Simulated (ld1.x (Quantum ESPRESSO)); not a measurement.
# Pseudopotential generation for P: TM, PBEsol

Do these settings give a usable potential? It is generated, then checked for transferability, scattering, ghosts and hardness.

Method: ld1.x (Quantum ESPRESSO) 7.5, PBEsol, scalar-relativistic.

### 1 Starting point

Typed settings, in words:

```
element                        : phosphorus (P, Z = 15)
type                           : norm-conserving Troullier–Martins (Kleinman–Bylander form)
frozen core                    : [He]
valence charge                 : 13
reference configuration        : 2s2 2p6 3s2 3p2.5 (charge +0.5)
partial waves                  : 2s (bound): rc 0.50 bohr; 3d channel at -0.2 Ry: rc 0.65 bohr; 2p (bound): rc 0.80 bohr
occupied shells without a wave : 3p, 3s
local potential                : the p channel
core correction                : Bessel-smoothed model core inside 0.50 bohr
```

An earlier all-electron run gives the scale for the radii.

All-electron outer shells of the reference configuration (PBEsol, scalar-relativistic, ld1.x):

```tsv
shell	level (eV)	outermost node (bohr)	outermost maximum (bohr)
1s	-2085.35	–	0.07
2s	-178.57	0.14	0.42
2p	-129.34	–	0.36
3s	-18.37	0.65	1.56
3p	-9.63	0.64	1.81
3d	-0.82	–	4.62
```

### 2 The generation run

P.in

```
 &input
   title='P', zed=15., rel=1, dft='PBESOL', iswitch=3,
   config='[Ne] 3s2 3p2.5 3d-2',
   nld=3, rlderiv=0.90, eminld=-15.0, emaxld=5.0, deld=0.04
 /
 &inputp
   pseudotype=2, tm=.true., lloc=1,
   nlcc=.true., new_core_ps=.true., rcore=0.50,
   file_pseudopw='P.UPF', file_wfcaegen='ae.wfc', file_wfcncgen='nc.wfc', file_beta='beta', file_chi='chi'
 /
3
2S  1  0   2.00   0.00  0.50  0.50  0.0
3D  3  2  -2.00  -0.20  0.65  0.65  0.0
2P  2  1   6.00   0.00  0.80  0.80  0.0
 &test
   configts(1)='2s2 2p6 3s2 3p2.5'
 /
```

Launch:

```console
ld1.x < P.in > P.out
```

Output in P.out (without the banner and most projector matrices):

```text
     Program LD1 v.7.5
     --------------------------- All-electron run ----------------------------

     P
     scalar relativistic calculation

     atomic number is 15.00
     dft =PBESOL   lsd =0 sic =0 latt =0  beta=0.20 tr2=1.0E-14
     Exchange-correlation= PBESOL
                           (   1   4  10   8   0   0   0)
     mesh =1147 r(mesh) = 101.18493 a.u. xmin = -7.00 dx = 0.01250
     1 Ry =  13.60569312 eV, c = 137.03599908

     n l     nl                  e(Ry)          e(Ha)          e(eV)
     1 0     1S 1( 2.00)      -153.2705       -76.6352     -2085.3513
     2 0     2S 1( 2.00)       -13.1245        -6.5622      -178.5676
     2 1     2P 1( 6.00)        -9.5061        -4.7531      -129.3374
     3 0     3S 1( 2.00)        -1.3504        -0.6752       -18.3729
     3 1     3P 1( 2.50)        -0.7080        -0.3540        -9.6333

     final scf error:  6.5E-15 reached in  22 iterations

     Etot =    -682.351167 Ry,    -341.175584 Ha,   -9283.860586 eV

     Ekin =     684.366913 Ry,     342.183457 Ha,    9311.286203 eV
     Encl =   -1623.824512 Ry,    -811.912256 Ha,  -22093.257991 eV
     Eh   =     301.616917 Ry,     150.808458 Ha,    4103.707208 eV
     Exc  =     -44.510486 Ry,     -22.255243 Ha,    -605.596007 eV

     normalization and overlap integrals

     s(1S/1S) =  1.000000  <r> =   0.1037  <r2> =    0.0145  r(max) =   0.0675
     s(2S/2S) =  1.000000  <r> =   0.5204  <r2> =    0.3229  r(max) =   0.4187
     s(2P/2P) =  1.000000  <r> =   0.4856  <r2> =    0.2961  r(max) =   0.3559
     s(3S/3S) =  1.000000  <r> =   1.8603  <r2> =    4.0109  r(max) =   1.5557
     s(3P/3P) =  1.000000  <r> =   2.2401  <r2> =    5.9522  r(max) =   1.8075

     ------------------------ End of All-electron run ------------------------

     --------------------- Generating NC pseudopotential ---------------------

      Generating local pot.: lloc=1, matching radius rcloc =   0.8000

      Computing core charge for nlcc:

       r > 0.51 : true rho core
      Core charge pseudized with two Bessel functions
      Integrated core pseudo-charge :   4.59

      Wfc   2S  rcut= 0.505  Using Troullier-Martins method

      Wfc   3D  rcut= 0.649  Using Troullier-Martins method

     ------------------- End of pseudopotential generation -------------------

     [... the all-electron block is printed once more ...]


     Computing logarithmic derivative in   0.90323
     Computing logarithmic derivative in   0.90323
     Computing the partial wave expansion
     R is outside the sphere for l=    0 j= 0.00
       no projector for channel:   1
     R is outside the sphere for l=    2 j= 0.00

     ---------------------- Testing the pseudopotential ----------------------

     P
     scalar relativistic calculation

     atomic number is 15.00   valence charge is 13.00
     dft =PBESOL   lsd =0 sic =0 latt =0  beta=0.20 tr2=1.0E-14
     mesh =1147 r(mesh) = 101.18493 xmin = -7.00 dx = 0.01250

     n l     nl             e AE (Ry)        e PS (Ry)    De AE-PS (Ry)
     1 0     2S   1( 2.00)      -13.12447      -13.12513        0.00065
     2 1     2P   1( 6.00)       -9.50612       -9.50618        0.00006
     2 0     3S   1( 2.00)       -1.35038       -1.31459       -0.03579  !
     3 1     3P   1( 2.50)       -0.70803       -0.67737       -0.03066  !

     eps = 7.7E-15  iter = 19

     Etot =    -682.351167 Ry,    -341.175584 Ha,   -9283.860586 eV
     Etotps =  -249.248086 Ry,    -124.624043 Ha,   -3391.192965 eV

     Ekin =     173.810091 Ry,      86.905046 Ha,    2364.806761 eV
     Encl =    -581.041610 Ry,    -290.520805 Ha,   -7905.473833 eV
     Ehrt =     165.475476 Ry,      82.737738 Ha,    2251.408546 eV
     Ecxc =     -29.577613 Ry,     -14.788807 Ha,    -402.423926 eV
     (Ecc =      -2.932926 Ry,      -1.466463 Ha,     -39.904488 eV)
     Epseu=      22.085570 Ry,      11.042785 Ha,     300.489488 eV

     ---------------------- End of pseudopotential test ----------------------
```

It took 1.2 s on 1 thread, shared host. (Generation and the later configuration tests together.)

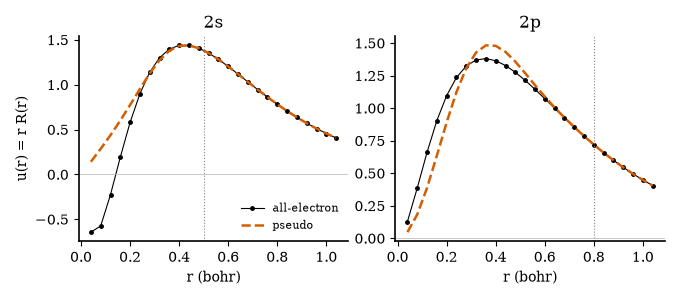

All-electron and pseudo partial waves (2s, 2p), with the matching radii dotted. The curves join 26 sampled radii.

### 3 Testing the new file in other configurations

P.test.in

```
 &input
   title='P', zed=15., rel=1, dft='PBESOL', iswitch=2,
   config='[Ne] 3s2 3p2.5 3d-2'
 /
 &test
   file_pseudo='P.UPF', nconf=8,
   configts(1)='2s2 2p6 3s2 3p2.5',
   configts(2)='2s2 2p6 3s2 3p3',
   configts(3)='2s2 2p6 3s2 3p2',
   configts(4)='2s2 2p6 3s2 3p1',
   configts(5)='2s2 2p5 3s2 3p3',
   configts(6)='2s2 2p6 3s0 3p5',
   configts(7)='2s2 2p6 3s1 3p4',
   configts(8)='2s2 2p6 3s1 3p0'
 /
```

Launch:

```console
ld1.x < P.test.in > P.test.out
```

P.test.out, the pseudopotential blocks:

```text
     ---------------------- Testing the pseudopotential ----------------------

     P
     scalar relativistic calculation

     atomic number is 15.00   valence charge is 13.00
     dft =PBESOL   lsd =0 sic =0 latt =0  beta=0.20 tr2=1.0E-14
     mesh =1147 r(mesh) = 101.18493 xmin = -7.00 dx = 0.01250

     n l     nl             e AE (Ry)        e PS (Ry)    De AE-PS (Ry)
     1 0     2S   1( 2.00)      -13.12447      -13.12513        0.00065
     2 1     2P   1( 6.00)       -9.50612       -9.50618        0.00006
     2 0     3S   1( 2.00)       -1.35038       -1.31459       -0.03579  !
     3 1     3P   1( 2.50)       -0.70803       -0.67737       -0.03066  !

     eps = 5.3E-15  iter = 19

     Etot =    -682.351167 Ry,    -341.175584 Ha,   -9283.860587 eV
     Etotps =  -249.248085 Ry,    -124.624043 Ha,   -3391.192961 eV

     Ekin =     173.810091 Ry,      86.905046 Ha,    2364.806765 eV
     Encl =    -581.041610 Ry,    -290.520805 Ha,   -7905.473832 eV
     Ehrt =     165.475476 Ry,      82.737738 Ha,    2251.408544 eV
     Ecxc =     -29.577613 Ry,     -14.788807 Ha,    -402.423926 eV
     (Ecc =      -2.932926 Ry,      -1.466463 Ha,     -39.904488 eV)
     Epseu=      22.085570 Ry,      11.042785 Ha,     300.489489 eV

     ---------------------- End of pseudopotential test ----------------------

     ---------------------- Testing the pseudopotential ----------------------

     P
     [...]
     n l     nl             e AE (Ry)        e PS (Ry)    De AE-PS (Ry)
     1 0     2S   1( 2.00)      -12.75708      -12.76411        0.00703  !
     2 1     2P   1( 6.00)       -9.13816       -9.14497        0.00681  !
     2 0     3S   1( 2.00)       -1.02288       -0.98837       -0.03451  !
     3 1     3P   1( 3.00)       -0.40274       -0.37273       -0.03002  !

     eps = 6.8E-15  iter = 17

     Etot =    -682.627529 Ry,    -341.313765 Ha,   -9287.620682 eV
     Etotps =  -249.509217 Ry,    -124.754608 Ha,   -3394.745832 eV
     dEtot_ae =      -0.276362 Ry
     dEtot_ps =      -0.261131 Ry,   Delta E=      -0.015231 Ry

     [...]
     ---------------------- End of pseudopotential test ----------------------

     ---------------------- Testing the pseudopotential ----------------------

     P
     [...]
     n l     nl             e AE (Ry)        e PS (Ry)    De AE-PS (Ry)
     1 0     2S   1( 2.00)      -13.53773      -13.53099       -0.00674  !
     2 1     2P   1( 6.00)       -9.92029       -9.91236       -0.00793  !
     2 0     3S   1( 2.00)       -1.70722       -1.67182       -0.03540  !
     3 1     3P   1( 2.00)       -1.04225       -1.01251       -0.02973  !

     eps = 8.8E-15  iter = 18

     Etot =    -681.914725 Ry,    -340.957363 Ha,   -9277.922487 eV
     Etotps =  -248.826770 Ry,    -124.413385 Ha,   -3385.460678 eV
     dEtot_ae =       0.436442 Ry
     dEtot_ps =       0.421315 Ry,   Delta E=       0.015127 Ry

     [...]
     ---------------------- End of pseudopotential test ----------------------

     ---------------------- Testing the pseudopotential ----------------------

     P
     [...]
     n l     nl             e AE (Ry)        e PS (Ry)    De AE-PS (Ry)
     1 0     2S   1( 2.00)      -14.48530      -14.45756       -0.02774  !
     2 1     2P   1( 6.00)      -10.87084      -10.84000       -0.03083  !
     2 0     3S   1( 2.00)       -2.49135       -2.46114       -0.03021  !
     3 1     3P   1( 1.00)       -1.78162       -1.75786       -0.02376  !

     eps = 4.5E-15  iter = 15

     Etot =    -680.510043 Ry,    -340.255022 Ha,   -9258.810817 eV
     Etotps =  -247.449261 Ry,    -123.724631 Ha,   -3366.718711 eV
     dEtot_ae =       1.841124 Ry
     dEtot_ps =       1.798824 Ry,   Delta E=       0.042300 Ry

     [...]
     ---------------------- End of pseudopotential test ----------------------

     ---------------------- Testing the pseudopotential ----------------------

     P
     [...]
     n l     nl             e AE (Ry)        e PS (Ry)    De AE-PS (Ry)
     1 0     2S   1( 2.00)      -15.02970      -15.11800        0.08830  !
     2 1     2P   1( 5.00)      -11.51990      -11.56651        0.04661  !
     2 0     3S   1( 2.00)       -1.93937       -1.89445       -0.04492  !
     3 1     3P   1( 3.00)       -1.21713       -1.16673       -0.05040  !

     eps = 3.4E-15  iter = 17

     Etot =    -672.327375 Ry,    -336.163687 Ha,   -9147.479937 eV
     Etotps =  -239.178263 Ry,    -119.589132 Ha,   -3254.186049 eV
     dEtot_ae =      10.023793 Ry
     dEtot_ps =      10.069822 Ry,   Delta E=      -0.046029 Ry

     [...]
     ---------------------- End of pseudopotential test ----------------------

     ---------------------- Testing the pseudopotential ----------------------

     P
     [...]
     n l     nl             e AE (Ry)        e PS (Ry)    De AE-PS (Ry)
     1 0     2S   1( 2.00)      -12.97579      -12.98813        0.01233  !
     2 1     2P   1( 6.00)       -9.35475       -9.36997        0.01522  !
     2 0     3S   1( 0.00)       -1.12217       -1.09020       -0.03197  !
     3 1     3P   1( 5.00)       -0.48235       -0.45006       -0.03229  !

     eps = 8.8E-15  iter = 17

     Etot =    -681.366871 Ry,    -340.683435 Ha,   -9270.468547 eV
     Etotps =  -248.252576 Ry,    -124.126288 Ha,   -3377.648369 eV
     dEtot_ae =       0.984297 Ry
     dEtot_ps =       0.995509 Ry,   Delta E=      -0.011212 Ry

     [...]
     ---------------------- End of pseudopotential test ----------------------

     ---------------------- Testing the pseudopotential ----------------------

     P
     [...]
     n l     nl             e AE (Ry)        e PS (Ry)    De AE-PS (Ry)
     1 0     2S   1( 2.00)      -12.86969      -12.87920        0.00952  !
     2 1     2P   1( 6.00)       -9.24976       -9.26055        0.01079  !
     2 0     3S   1( 1.00)       -1.07477       -1.04148       -0.03329  !
     3 1     3P   1( 4.00)       -0.44425       -0.41295       -0.03130  !

     eps = 5.0E-15  iter = 16

     Etot =    -682.002110 Ry,    -341.001055 Ha,   -9279.111418 eV
     Etotps =  -248.887006 Ry,    -124.443503 Ha,   -3386.280231 eV
     dEtot_ae =       0.349057 Ry
     dEtot_ps =       0.361079 Ry,   Delta E=      -0.012022 Ry

     [...]
     ---------------------- End of pseudopotential test ----------------------

     ---------------------- Testing the pseudopotential ----------------------

     P
     [...]
     n l     nl             e AE (Ry)        e PS (Ry)    De AE-PS (Ry)
     1 0     2S   1( 2.00)      -16.87911      -16.79033       -0.08878  !
     2 1     2P   1( 6.00)      -13.27388      -13.17741       -0.09647  !
     2 0     3S   1( 1.00)       -4.28485       -4.31427        0.02942  !
     3 1     3P   1( 0.00)       -3.49234       -3.52463        0.03230  !

     eps = 4.9E-15  iter = 14

     Etot =    -674.511190 Ry,    -337.255595 Ha,   -9177.192253 eV
     Etotps =  -241.463913 Ry,    -120.731956 Ha,   -3285.283897 eV
     dEtot_ae =       7.839978 Ry
     dEtot_ps =       7.784173 Ry,   Delta E=       0.055805 Ry

     [...]
     ---------------------- End of pseudopotential test ----------------------
```

Energies count from the reference configuration 2s2 2p6 3s2 3p2.5; the error is all-electron less pseudo.

| valence configuration | charge | ΔE all-electron (eV) | error AE − PS (meV) |
| --- | --- | --- | --- |
| 2s2 2p6 3s2 3p3 | 0 | -3.760 | -207 |
| 2s2 2p6 3s2 3p2 | +1 | 5.938 | +206 |
| 2s2 2p6 3s2 3p1 | +2 | 25.050 | +576 |
| 2s2 2p5 3s2 3p3 | +1 | 136.381 | -626 |
| 2s2 2p6 3s0 3p5 | 0 | 13.392 | -153 |
| 2s2 2p6 3s1 3p4 | 0 | 4.749 | -164 |
| 2s2 2p6 3s1 3p0 | +4 | 106.668 | +759 |

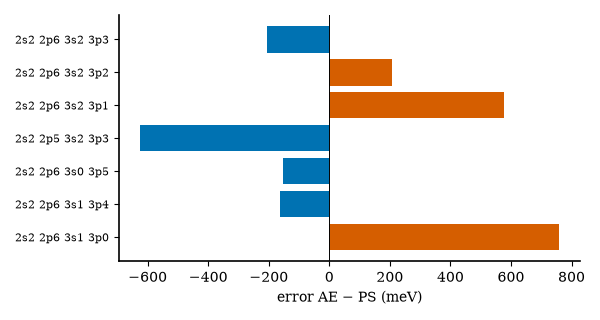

Error of the potential in each test configuration.

### 4 Scattering by logarithmic derivatives

Taken from the files of the generation run. The phase is arctan(r·u′/u) with u = r·R, unwrapped, with energies in Ry. A pole is an energy at which the radial function vanishes at the test radius. The pseudo phase is shifted by a multiple of π to meet the all-electron one at the reference energy. Levels narrower than the energy grid can be missing from the poles. The last column is the largest difference on the grid between −1 and +1 Ry.

```tsv
channel	radius (bohr)	reference (Ry)	poles AE	poles PS	window around the reference with phases within 0.05 rad (Ry)	largest difference near zero (rad)
s	0.90	-13.12	-10.59	-10.56	below 3.4	0.028
p	0.90	-9.51	-7.48	-7.42	below 1.6	0.041
d	0.90	-0.20	none	none	the whole range	0.000
```

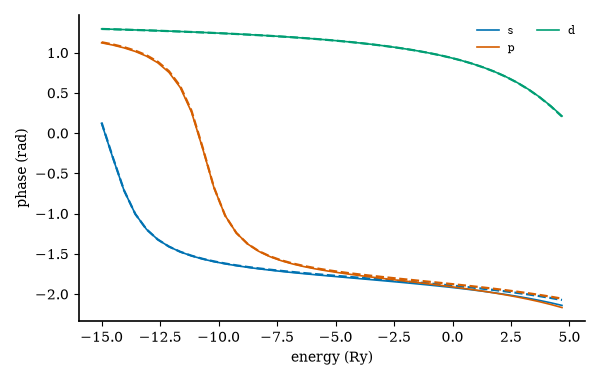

All-electron (solid) and pseudo (dashed) phases against energy.

### 5 Cutoff and ghost test in a Bessel basis

A separate test, outside the generator: the pseudo-atom's Hamiltonian at the reference potential is diagonalised in spherical Bessel functions j_l(qr) that vanish at 20 bohr, with q² up to the cutoff.

Even at 400 Ry an occupied level stays 11 mRy from its reference, so no cutoffs are read. The ghost test is not conclusive.

### 6 What came out

| quantity | value |
| --- | --- |
| cutoffs | not determined |
| bound ghosts | not determined |
| largest miss of a reference level | 487 meV (3s) |
| largest test error (AE − PS) | +759 meV, for 2s2 2p6 3s1 3p0 |
| largest phase difference near zero energy, channels read | 0.041 rad |

What this shows: Already in the reference configuration the 3s level is off by 487 meV; it has no partial wave or projector of its own. The worst unpolarised test, 2s2 2p6 3s1 3p0, is off by 759 meV on 106.7 eV; by total energies transferability rates as poor. That test lies far up in energy; among those under 40 eV, nearer to bonding, the largest error is 576 meV. Even at 400 Ry an occupied level stays 11 mRy from its reference, so no cutoffs are read. Ghosts could not be judged. Of the channels read, p scatters worst near zero energy, by up to 0.04 rad.
